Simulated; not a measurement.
# Geometry relaxation, with input and output: Nb₂Co

The run: geometry relaxation of Nb₂Co (3 atoms in the cell). Method and program: DFT PBE, scalar-relativistic, plane waves, PAW, no spin polarisation.

The structure was built on a prototype by a generator; it need not be a known phase. It belongs to a series of runs on one base structure; here: AlB2 type (P6/mmm, No. 191). Figures and captions count atoms from 1; the log counts them from 0 in places.

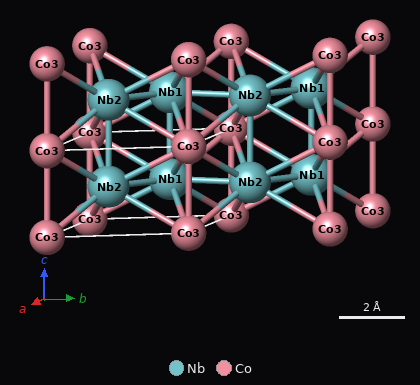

Fig. 1: The structure as given in the input (ball-and-stick view of the cell of the calculation, repeated 1 × 2 × 2, seen slightly off an axis; atoms are numbered from 1 in the order of the input). Near neighbours in the crystal (not all of them lie inside the picture): Nb has 6 Co at 2.92 Å and 5 Nb at 2.59 to 2.70 Å; Co has 2 Co at 2.70 Å and 12 Nb at 2.92 Å.

## The input
```yaml
crystal:
  lattice:
    - [4.4824354656, 0.0, 0.0]
    - [-2.2412177328, 3.8819029841, 0.0]
    - [0.0, 0.0, 2.7032182542]
  atoms:
    - { symbol: Nb, position: [0.3333333333, 0.6666666667, 0.5] }
    - { symbol: Nb, position: [0.6666666667, 0.3333333333, 0.5] }
    - { symbol: Co, position: [0.0, 0.0, 0.0] }
basis:
  ecutwfc: 420
kpoints:
  mp_grid: { grid: [6, 6, 6] }
hamiltonian:
  xc: pbe
scf:
  occupations: { method: gaussian, width: 0.1 }
  lower_state_search: "off"
output:
  forces: true
  stress: true
  eigenvalues: true
relax:
  adjacent_minimum: "off"
  f_tol: 0.04
  max_steps: 70
  cell: { stress_tol: 0.4 }
```

Launched with:
```bash
dft run input.yaml --threads 1 --pin off --max-ram 2560MiB --backend cpu --events-out ev --progress --plain --runs-dir out
```

## What the program printed
```
Engine: dft, aarch64-unknown-linux-gnu
Pseudopotentials: kind: paw
Pseudopotential: Nb, paw, valence charge 13, recommended cutoff 420 eV (normal), Nb.paw
Pseudopotential: Co, paw, valence charge 17, recommended cutoff 420 eV (normal), Co.paw
Functional definition: PBE
  parameter kappa = 0.804
  parameter beta = 0.06672455060314922
  exchange = pbe_x(kappa = kappa, mu = beta*pi^2/3)
  correlation = pbe_c(beta = beta)
Crystal: 3 atoms, lattice volume = 47.037 Å³
Basis set: ecut = 420 eV, 939 PW (Γ), exchange–correlation on 60×60×40 points (8 copies of the dense FFT grid, shifted against one another)
Bands: 26, of which v1, the nominal top of the filled ones, is band 22 counted from 1 (21 counted from 0)
Symmetry: 24 space group operations
Space group: P6/mmm (ITA 191), of the structure as read, at distance tolerance 3.6e-5 Å
k-points: 28 of 216
Non-local potential: Nb, projectors of the file, l = 0: 3, l = 1: 2, l = 2: 2, l = 3: 1
Non-local potential: Co, projectors of the file, l = 0: 3, l = 1: 2, l = 2: 3, l = 3: 1
PAW form: soft (Blöchl's): semilocal exchange-correlation on the pseudo side does not see the compensation charge
PAW one-centre angular grid: Nb, 590 points (default); XC on 64 Gauss nodes
PAW one-centre angular grid: Co, 590 points (default); XC on 64 Gauss nodes
Initial density: superposition of atomic densities (neutral atoms: chi_scale 0, normalization atom), corrected by the library's trained network
Initial wavefunctions: pseudopotential atomic-orbital guess
Functional: x = pbe(κ = 0.804, μ = 0.2195149727645171), c = pbe(β = 0.06672455060314922)
SCF iter   1: F=—  HF=-14229.439376 eV  |F-HF|=—  |Δ(HF+E_count)|=         —  Δρ=1.90e-2  dr2=1.68e-1  ethr=1.77e-3  ⟨swp⟩=5.0  Hψ=2611  notcnv=0
preconditioner: auto → none  [metal: Δε(μ)=0.034 eV  Ē_g=3.572 eV  σ=0.100 eV  W_gap=0.19  n_scr=8 (ndim 8)  ℏωp=23.6 eV  f_vac=0.000  D(μ)=5.31/eV (n_scr^D=68)  sad-step TF]
SCF iter   2: F=—  HF=-14229.435052 eV  |F-HF|=—  |Δ(HF+E_count)|=   4.32e-3  Δρ=1.71e-2  dr2=1.50e-1  ethr=3.90e-4  ⟨swp⟩=1.0  Hψ=952  notcnv=0
SCF iter   3: F=—  HF=-14229.426679 eV  |F-HF|=—  |Δ(HF+E_count)|=   8.37e-3  Δρ=2.27e-3  dr2=2.20e-3  ethr=3.48e-4  ⟨swp⟩=1.0  Hψ=727  notcnv=0
SCF iter   4: F=—  HF=-14229.426866 eV  |F-HF|=—  |Δ(HF+E_count)|=   1.88e-4  Δρ=7.32e-4  dr2=1.22e-4  ethr=5.13e-6  ⟨swp⟩=1.2  Hψ=742  notcnv=0
SCF iter   5: F=—  HF=-14229.426887 eV  |F-HF|=—  |Δ(HF+E_count)|=   2.11e-5  Δρ=1.23e-4  dr2=5.20e-6  ethr=2.83e-7  ⟨swp⟩=2.0  Hψ=946  notcnv=0
SCF iter   6: F=—  HF=-14229.426876 eV  |F-HF|=—  |Δ(HF+E_count)|=   1.15e-5  Δρ=3.45e-5  dr2=2.04e-7  ethr=1.21e-8  ⟨swp⟩=2.0  Hψ=1299  notcnv=0
SCF iter   7: F=-14229.426876 eV  HF=-14229.426876 eV  |F-HF|=2.47e-8  |Δ(HF+E_count)|=   9.15e-8  Δρ=9.51e-6  dr2=2.54e-8  ethr=2.33e-10  ⟨swp⟩=4.8  Hψ=2861  notcnv=0
SCF 1 converged in 7 iterations: F = -14229.426876 eV  dr2 = 2.54e-8
  greatest PAW one-centre occupation: 1.000 electrons in one spin orbital (limit 2), on the Co atom at site 2 (counted from 0), in its partial waves of l = 0
relax step   1: F+E_penalty+E_count = -14229.42687601 eV  Δ(F+E_penalty+E_count) = +0.000e0 eV  max|allowed force component| = 1.480e-16 eV/Å  Δτ_max = 0.0000 Å  P = -0.258 GPa  Ω = 47.037 Å³  (7 SCF iters, dr2 threshold 1.00e-7 eV, accepted)
Crystal: 3 atoms, lattice volume = 46.882 Å³
Basis set: ecut = 420 eV, 927 PW (Γ), exchange–correlation on 60×60×40 points (8 copies of the dense FFT grid, shifted against one another)
Initial density: handed on by an earlier stage of this run
Initial wavefunctions: those handed on with the density
iter 1 solved again at ethr=1.85e-5 eV; its pass at ethr=3.10e-3 eV (dr2=7.97e-3 eV) is discarded
SCF iter   1: F=—  HF=-14229.429349 eV  |F-HF|=—  |Δ(HF+E_count)|=         —  Δρ=4.37e-3  dr2=8.16e-3  ethr=1.85e-5  ⟨swp⟩=1.3  Hψ=3600  notcnv=0
preconditioner: auto → none  [metal: Δε(μ)=0.033 eV  Ē_g=3.556 eV  σ=0.100 eV  W_gap=0.18  n_scr=8 (ndim 8)  ℏωp=23.6 eV  f_vac=0.000  D(μ)=5.25/eV (n_scr^D=68)]
SCF iter   2: F=—  HF=-14229.428560 eV  |F-HF|=—  |Δ(HF+E_count)|=   7.89e-4  Δρ=1.04e-3  dr2=5.67e-4  ethr=1.85e-5  ⟨swp⟩=1.0  Hψ=728  notcnv=0
SCF iter   3: F=—  HF=-14229.428533 eV  |F-HF|=—  |Δ(HF+E_count)|=   2.64e-5  Δρ=3.43e-4  dr2=4.34e-5  ethr=1.32e-6  ⟨swp⟩=1.0  Hψ=728  notcnv=0
SCF iter   4: F=—  HF=-14229.428527 eV  |F-HF|=—  |Δ(HF+E_count)|=   6.25e-6  Δρ=5.91e-5  dr2=6.85e-7  ethr=1.01e-7  ⟨swp⟩=1.7  Hψ=776  notcnv=0
iter 5 did not close the SCF: its close was put off for the readings that it lacked (scf_convergence_deferred on its scf_iter line)
SCF iter   5: F=-14229.428527 eV  HF=-14229.428527 eV  |F-HF|=1.03e-7  |Δ(HF+E_count)|=   1.13e-7  Δρ=2.33e-5  dr2=3.85e-8  ethr=1.59e-9  ⟨swp⟩=2.0  Hψ=1300  notcnv=0
SCF iter   6: F=-14229.428527 eV  HF=-14229.428527 eV  |F-HF|=1.31e-10  |Δ(HF+E_count)|=   1.10e-7  Δρ=2.66e-6  dr2=8.66e-10  ethr=8.95e-11  ⟨swp⟩=1.9  Hψ=2313  notcnv=0
SCF 2 converged in 6 iterations: F = -14229.428527 eV  dr2 = 8.66e-10
relax step   2: F+E_penalty+E_count = -14229.42852720 eV  Δ(F+E_penalty+E_count) = -1.651e-3 eV  max|allowed force component| = 2.220e-16 eV/Å  Δτ_max = 0.0000 Å  P = +0.338 GPa  Ω = 46.882 Å³  energy of the carried Pulay correction = +5.160e-5 eV  (6 SCF iters, dr2 threshold 3.00e-7 eV, accepted)
Crystal: 3 atoms, lattice volume = 47.010 Å³
iter 1 solved again at ethr=1.36e-6 eV; its pass at ethr=3.10e-3 eV (dr2=5.87e-4 eV) is discarded
SCF iter   1: F=—  HF=-14229.428707 eV  |F-HF|=—  |Δ(HF+E_count)|=         —  Δρ=1.28e-3  dr2=6.54e-4  ethr=1.36e-6  ⟨swp⟩=2.2  Hψ=3547  notcnv=0
preconditioner: auto → none  [metal: Δε(μ)=0.021 eV  Ē_g=3.548 eV  σ=0.100 eV  W_gap=0.12  n_scr=8 (ndim 8)  ℏωp=23.6 eV  f_vac=0.000  D(μ)=5.39/eV (n_scr^D=68)]
SCF iter   2: F=—  HF=-14229.428669 eV  |F-HF|=—  |Δ(HF+E_count)|=   3.86e-5  Δρ=2.39e-4  dr2=3.69e-5  ethr=1.36e-6  ⟨swp⟩=1.1  Hψ=730  notcnv=0
SCF iter   3: F=—  HF=-14229.428647 eV  |F-HF|=—  |Δ(HF+E_count)|=   2.17e-5  Δρ=1.49e-4  dr2=7.50e-6  ethr=8.58e-8  ⟨swp⟩=2.3  Hψ=996  notcnv=0
iter 4 did not close the SCF: its close was put off for the readings that it lacked (scf_convergence_deferred on its scf_iter line)
SCF iter   4: F=-14229.428646 eV  HF=-14229.428646 eV  |F-HF|=5.89e-8  |Δ(HF+E_count)|=   4.71e-7  Δρ=2.51e-5  dr2=1.69e-7  ethr=1.74e-8  ⟨swp⟩=2.2  Hψ=954  notcnv=0
iter 5 did not close the SCF: its close was put off for the readings that it lacked (scf_convergence_deferred on its scf_iter line)
SCF iter   5: F=-14229.428646 eV  HF=-14229.428646 eV  |F-HF|=9.11e-9  |Δ(HF+E_count)|=   4.82e-8  Δρ=8.72e-6  dr2=6.46e-9  ethr=3.93e-10  ⟨swp⟩=1.8  Hψ=1059  notcnv=0
SCF iter   6: F=-14229.428646 eV  HF=-14229.428646 eV  |F-HF|=1.45e-9  |Δ(HF+E_count)|=   1.09e-8  Δρ=2.11e-6  dr2=1.64e-9  ethr=1.50e-11  ⟨swp⟩=1.6  Hψ=2068  notcnv=0
SCF 3 converged in 6 iterations: F = -14229.428646 eV  dr2 = 1.64e-9
relax step   3: F+E_penalty+E_count = -14229.42864648 eV  Δ(F+E_penalty+E_count) = -1.193e-4 eV  max|allowed force component| = 2.097e-16 eV/Å  Δτ_max = 0.0000 Å  P = -0.134 GPa  Ω = 47.010 Å³  energy of the carried Pulay correction = +4.939e-6 eV  (6 SCF iters, dr2 threshold 3.00e-7 eV, accepted)
Basis set: ecut = 420 eV, 927 PW (Γ), exchange–correlation on 64×64×36 points (8 copies of the dense FFT grid, shifted against one another)
Initial wavefunctions: pseudopotential atomic-orbital guess (no wavefunctions were taken with the density)
iter 1 solved again at ethr=8.43e-8 eV; its pass at ethr=3.10e-3 eV (dr2=3.62e-5 eV) is discarded
SCF iter   1: F=—  HF=-14229.428654 eV  |F-HF|=—  |Δ(HF+E_count)|=         —  Δρ=1.02e-4  dr2=1.16e-7  ethr=8.43e-8  ⟨swp⟩=3.0  Hψ=4631  notcnv=0
preconditioner: auto → none  [metal: Δε(μ)=0.023 eV  Ē_g=3.548 eV  σ=0.100 eV  W_gap=0.13  n_scr=8 (ndim 8)  ℏωp=23.6 eV  f_vac=0.000  D(μ)=5.37/eV (n_scr^D=68)]
SCF iter   2: F=—  HF=-14229.428651 eV  |F-HF|=—  |Δ(HF+E_count)|=   3.26e-6  Δρ=5.08e-5  dr2=2.80e-8  ethr=2.69e-10  ⟨swp⟩=2.1  Hψ=1064  notcnv=0
iter 3 did not close the SCF: its close was put off for the readings that it lacked (scf_convergence_deferred on its scf_iter line)
SCF iter   3: F=-14229.428654 eV  HF=-14229.428654 eV  |F-HF|=2.13e-9  |Δ(HF+E_count)|=   2.56e-6  Δρ=2.98e-6  dr2=1.60e-9  ethr=6.50e-11  ⟨swp⟩=1.0  Hψ=728  notcnv=0
iter 4 did not close the SCF: its close was put off for the readings that it lacked (scf_convergence_deferred on its scf_iter line)
SCF iter   4: F=-14229.428654 eV  HF=-14229.428654 eV  |F-HF|=5.82e-11  |Δ(HF+E_count)|=   3.67e-9  Δρ=4.57e-7  dr2=9.87e-11  ethr=3.72e-12  ⟨swp⟩=2.0  Hψ=951  notcnv=0
iter 5 did not close the SCF: its close was put off for the readings that it lacked (scf_convergence_deferred on its scf_iter line)
SCF iter   5: F=-14229.428654 eV  HF=-14229.428654 eV  |F-HF|=1.46e-11  |Δ(HF+E_count)|=  2.18e-11  Δρ=2.78e-7  dr2=2.11e-11  ethr=1.00e-12  ⟨swp⟩=1.0  Hψ=728  notcnv=0
iter 6 did not close the SCF: its close was put off for the readings that it lacked (scf_convergence_deferred on its scf_iter line)
SCF iter   6: F=-14229.428654 eV  HF=-14229.428654 eV  |F-HF|=0.00e0  |Δ(HF+E_count)|=  3.64e-12  Δρ=2.22e-8  dr2=8.07e-14  ethr=1.00e-12  ⟨swp⟩=1.0  Hψ=728  notcnv=0
SCF iter   7: F=-14229.428654 eV  HF=-14229.428654 eV  |F-HF|=3.64e-12  |Δ(HF+E_count)|=    0.00e0  Δρ=7.81e-9  dr2=1.19e-14  ethr=1.00e-12  ⟨swp⟩=1.0  Hψ=1568  notcnv=0
SCF 4 converged in 7 iterations: F = -14229.428654 eV  dr2 = 1.19e-14
relax step   4: F+E_penalty+E_count = -14229.42865359 eV  Δ(F+E_penalty+E_count) = -7.101e-6 eV  max|allowed force component| = 1.789e-16 eV/Å  Δτ_max = 0.0000 Å  P = -0.134 GPa  Ω = 47.010 Å³  stress off target by 1.47e-1 GPa  SCF on the basis re-selected at this cell (its energy is not comparable with the rows above)  (7 SCF iters)
```

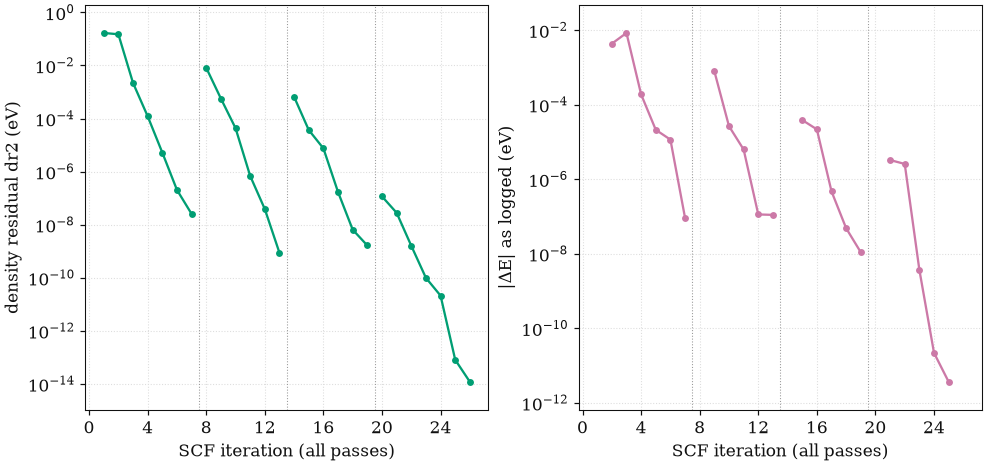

Fig. 2: Convergence of the self-consistent field: density residual dr2 and size of the energy change against the SCF iteration. The dotted lines part the SCF passes of the relaxation: geometry steps, rejected trials and re-solves on a re-selected basis. The passes take 7, 6, 6 and 7 iterations.

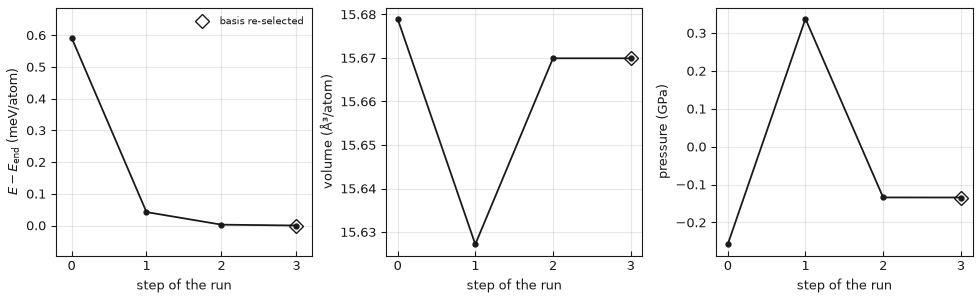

Fig. 3: Progress of the relaxation, step by step (the first geometry is step 0 here and step 1 in the log).

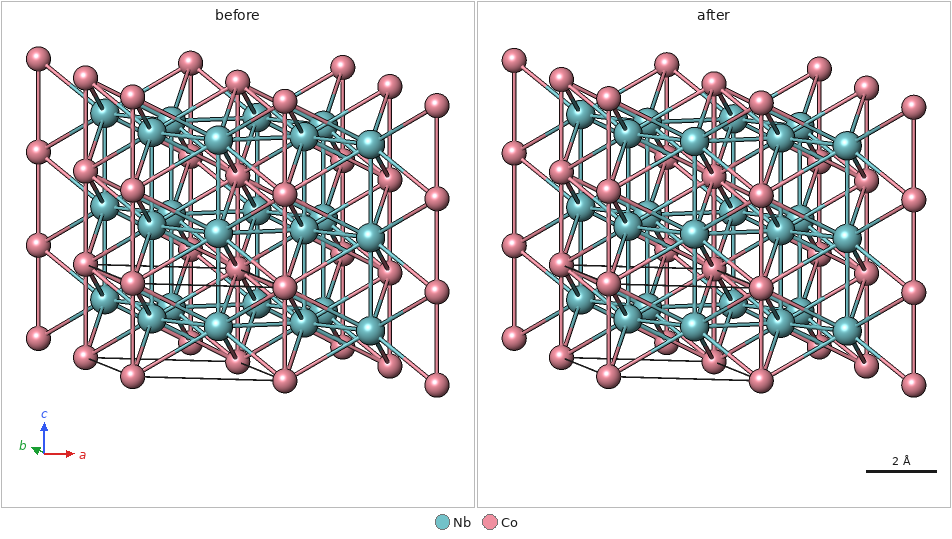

Fig. 4: Before (left) and after (right) the relaxation, at one scale (ball-and-stick view of the cell of the calculation, repeated 2 × 2 × 3, seen slightly off an axis). After 2 geometry steps the energy has fallen by 0.6 meV per atom. All forces vanish by symmetry, so only the cell relaxes. The pressure goes from −0.26 to −0.13 GPa. The atoms keep their places relative to the cell (all moves are under 0.005 Å). The drawn cell changes as follows: a = b 4.482 → 4.494 Å (+0.3 %), c 2.703 → 2.687 Å (−0.6 %); the volume changes by −0.1 %. Among the contacts that change: Nb1–Nb1 2.703 → 2.687 Å, Co3–Co3 2.703 → 2.687 Å, Nb1–Nb2 2.588 → 2.595 Å. The space group stays P6/mmm (No. 191). A last SCF at the same geometry on a re-selected plane-wave basis shifts the energy by next to nothing (0.0 meV per atom). (Atoms are counted from 1 in the order of the input.)

```
basis re-selected at this cell: Δ(F+E_penalty+E_count) = -7.101e-6 eV, ΔP = -0.000 GPa vs the last step (what re-selecting the basis moved, of the pressure what is left beyond the Pulay correction that the steps carried, after the strain that the cell walked since its last selection, with what the two solves' SCF thresholds leave and, on support functions, any second-order correction that the steps lacked; it is no measure of the basis error at this ecutwfc). The dense FFT grid was sized anew with the basis: this SCF ran on 32×32×18 points, the steps before it on 30×30×20, so part of this shift can come from that change (see relax.cell in the input reference). This SCF's stress stands 1.47e-1 GPa from its target on what of the cell is left free (relax.cell.stress_tol is 4.00e-1 GPa) and its largest allowed force component is 1.79e-16 eV/Å (relax.f_tol is 4.00e-2 eV/Å): within both
SCF converged after 7 iterations
Free energy (F): -14229.428654 eV
Harris-Foulkes:  -14229.428654 eV  (|F-HF|=3.64e-12)
Internal energy: -14229.401823 eV  (E = F + TS)
E sigma→0 (E₀):  -14229.415238 eV
Entropy (-TS):   -0.026831 eV (-8.944 meV/atom)
Fermi energy:    17.993730 eV
--- Per-component energies (eV) ---
  E_band       = -385.163290
  E_kinetic    = 1246.024853
  E_local      = -4685.733298  (includes V_loc(G=0)·N_el)
  E_nonlocal   = 695.762080
  E_hartree    = 1847.137384
  E_xc         = -510.363901
  E_vxc        = -631.493532  (∫ρ·V_xc dr)
  E_paw        = -7662.122175  (= ΣΔE_a)
  E_vpaw       = -703.998245  (= ΣTr[D̂ρ^β])
  E_aug_tail   = 0.000090  (compensation charges beyond the density's cutoff)
  E_ewald      = -5160.106856
  E_smearing   = -0.026831  (= −TS)
  E_closure    = 0.000000  (closes the sum)
  Σ components = -14229.428654   (vs F -14229.428654, Δ=0.00e0)
--- Forces (eV/Å), atoms counted from 1 ---
  atom   1  Nb     0.00000000     0.00000000     0.00000000
  atom   2  Nb    -0.00000000    -0.00000000     0.00000000
  atom   3  Co     0.00000000    -0.00000000     0.00000000
  max |Σ_I F_I| component: 1.85e-17 eV/Å
--- Stress (GPa, compression-positive) ---
       -0.146968       0.000000       0.000000
        0.000000      -0.146968       0.000000
        0.000000      -0.000000      -0.108212
  P = ⅓ Tr σ = -0.1340 GPa (-1.340 kbar)
--- Band table (eV; the first three rows and the last of 28) ---
  k-point 0: bands = ["-76.5539", "-39.8592", "-39.8592", "-39.7250", "-36.7815", "-36.3274", "-13.4238", "-13.4238", "-12.0812", "-12.0812", "-11.9450", "-11.6351", "11.2907", "14.4805", "16.2778", "16.2778", "16.5176", "16.5176", "16.7957", "16.8068", "17.5097", "17.5097", "18.2297", "18.2297", "20.3658", "20.3658"]
  k-point 1: bands = ["-76.5523", "-39.8574", "-39.8574", "-39.7438", "-36.7292", "-36.2788", "-13.3700", "-13.3700", "-12.3716", "-12.0413", "-12.0413", "-12.0149", "12.0068", "15.3160", "15.9939", "15.9939", "16.0124", "16.0124", "17.3486", "17.8572", "17.8572", "18.2760", "18.2760", "18.3144", "19.4864", "19.4864"]
  k-point 2: bands = ["-76.5490", "-39.8539", "-39.8539", "-39.7812", "-36.6227", "-36.1798", "-13.2604", "-13.2604", "-13.1659", "-12.7295", "-11.9606", "-11.9606", "13.6819", "14.7781", "14.7781", "15.6253", "15.6253", "16.4082", "18.1081", "18.1081", "18.2908", "18.2908", "18.9583", "19.1246", "19.1246", "20.5400"]
  k-point 27: bands = ["-76.5474", "-39.8523", "-39.8523", "-39.7993", "-36.3532", "-36.3532", "-13.3750", "-13.3052", "-13.3052", "-12.5663", "-12.5663", "-11.7179", "13.1895", "15.4383", "15.5970", "15.5970", "15.9241", "15.9241", "16.9569", "16.9569", "17.8881", "17.8881", "18.3144", "20.1251", "21.2826", "22.7525"]
--- Relaxed structure (3 steps of the walk, 3 accepted, 1 SCFs on fresh bases) ---
  F+E_penalty+E_count = -14229.42865359 eV   max|allowed force component| = 1.789e-16 eV/Å   (the final SCF, on the basis selected at the relaxed cell)
  cell:  # Å, volume = 47.0098 Å³
    - [4.494420503804264, 0.0, -6.775982215601761e-34]
    - [-2.247210251902132, 3.8922823315841484, 3.0428044763713102e-34]
    - [-4.0863853937809065e-34, -2.403756113988769e-35, 2.6872634698152513]
  atoms:
    - { symbol: Nb, position: [0.3333333333333333, 0.6666666666666666, 0.5] }
    - { symbol: Nb, position: [0.6666666666666666, 0.3333333333333333, 0.5] }
    - { symbol: Co, position: [-1.3610019540320128e-35, -6.063815572245848e-35, 1.0810563282476875e-34] }
```

## Trajectory as extended XYZ (Å, eV, eV/Å), 4 frames, from step=1 to step=4
```
3
Lattice="4.4824 0.0000 0.0000 -2.2412 3.8819 0.0000 0.0000 0.0000 2.7032" Properties=species:S:1:pos:R:3:forces:R:3 step=1 energy=-14229.42688 pressure_GPa=-0.26
Nb    0.0000    2.5879    1.3516    0.0000   0.0000   0.0000
Nb    2.2412    1.2940    1.3516    0.0000   0.0000   0.0000
Co    0.0000    0.0000    0.0000    0.0000   0.0000   0.0000
3
Lattice="4.4928 0.0000 0.0000 -2.2464 3.8909 0.0000 0.0000 0.0000 2.6819" Properties=species:S:1:pos:R:3:forces:R:3 step=2 energy=-14229.42853 pressure_GPa=0.34
Nb    0.0000    2.5939    1.3409    0.0000   0.0000   0.0000
Nb    2.2464    1.2970    1.3409    0.0000   0.0000   0.0000
Co    0.0000    0.0000    0.0000    0.0000   0.0000   0.0000
3
Lattice="4.4944 0.0000 0.0000 -2.2472 3.8923 0.0000 0.0000 0.0000 2.6873" Properties=species:S:1:pos:R:3:forces:R:3 step=3 energy=-14229.42865 pressure_GPa=-0.13
Nb    0.0000    2.5949    1.3436    0.0000   0.0000   0.0000
Nb    2.2472    1.2974    1.3436    0.0000   0.0000   0.0000
Co    0.0000    0.0000    0.0000    0.0000   0.0000   0.0000
3
Lattice="4.4944 0.0000 0.0000 -2.2472 3.8923 0.0000 0.0000 0.0000 2.6873" Properties=species:S:1:pos:R:3:forces:R:3 step=4 energy=-14229.42865 pressure_GPa=-0.13
Nb    0.0000    2.5949    1.3436    0.0000   0.0000   0.0000
Nb    2.2472    1.2974    1.3436    0.0000   0.0000   0.0000
Co    0.0000    0.0000    0.0000    0.0000   0.0000   0.0000
```

## Summary

| quantity | value |
| --- | --- |
| outcome | converged |
| space group (tolerance 0.01 Å) | P6/mmm (191) |
| electrons treated | 43 |
| free energy | −14229.4287 eV |
| Fermi energy | 17.994 eV |
| gap on the k-point mesh | none (metallic) |
| pressure | −0.13 GPa |
| final volume | 47.01 Å³ |
| largest force (length of the vector) at the end | under 0.001 eV/Å |
| final cell | a = 4.494 Å, b = 4.494 Å, c = 2.687 Å, α = 90.00°, β = 90.00°, γ = 120.00° |
| hardware | 1 thread of Arm Neoverse V1, 24 GiB of memory available, shared host |
| wall time | 9 s |
| peak memory | 0.34 GiB |

## Notes

The run has no spin polarisation, so a magnetic state may lie lower.
